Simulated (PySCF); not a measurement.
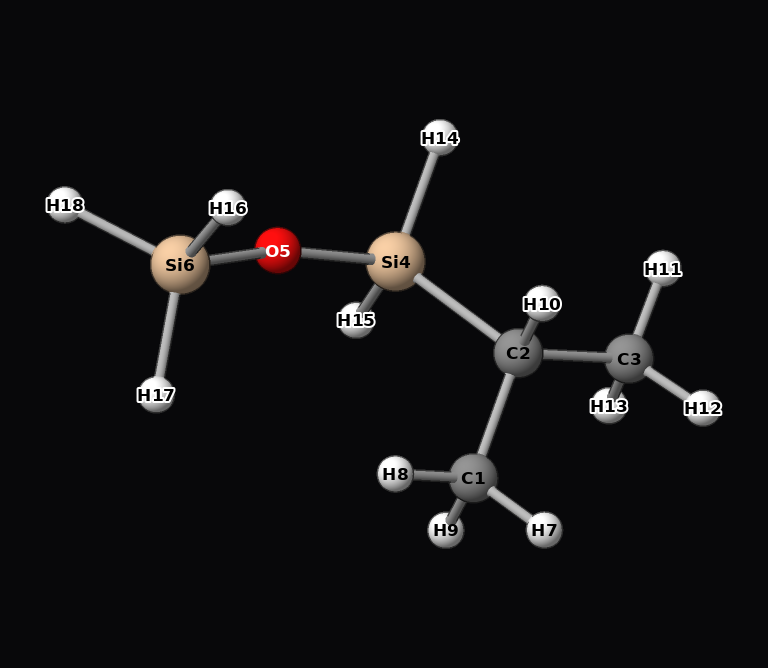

The questions are on Mulliken charges. Computed geometry: PBE0-D3(BJ)/def2-SVP optimisation. No frequency run is at hand to confirm it as a minimum. Method: PBE0/pcSseg-1, gas phase (PySCF 2.14.0).

> Which atom carries the highest charge (most positive or least negative)?

Si4 (0.90 e).

> And the lowest?

O5 (−0.75 e).

Give the Mulliken charges atom by atom.

```json
{"atom": "C1", "value (e)": "−0.26"}
{"atom": "C2", "value (e)": "−0.61"}
{"atom": "C3", "value (e)": "−0.26"}
{"atom": "Si4", "value (e)": "0.90"}
{"atom": "O5", "value (e)": "−0.75"}
{"atom": "Si6", "value (e)": "0.72"}
{"atom": "H7", "value (e)": "0.12"}
{"atom": "H8", "value (e)": "0.13"}
{"atom": "H9", "value (e)": "0.12"}
{"atom": "H10", "value (e)": "0.15"}
{"atom": "H11", "value (e)": "0.12"}
{"atom": "H12", "value (e)": "0.12"}
{"atom": "H13", "value (e)": "0.12"}
{"atom": "H14", "value (e)": "−0.12"}
{"atom": "H15", "value (e)": "−0.12"}
{"atom": "H16", "value (e)": "−0.12"}
{"atom": "H17", "value (e)": "−0.12"}
{"atom": "H18", "value (e)": "−0.12"}
```

Mulliken values depend strongly on the basis set and can even reverse the polarity of a bond.

The PBE0/pcSseg-1 NMR shielding run behind this (18 atoms in its input) took 49 s on one thread of AMD EPYC, with a peak memory of 0.85 GiB. The host was shared with other jobs.
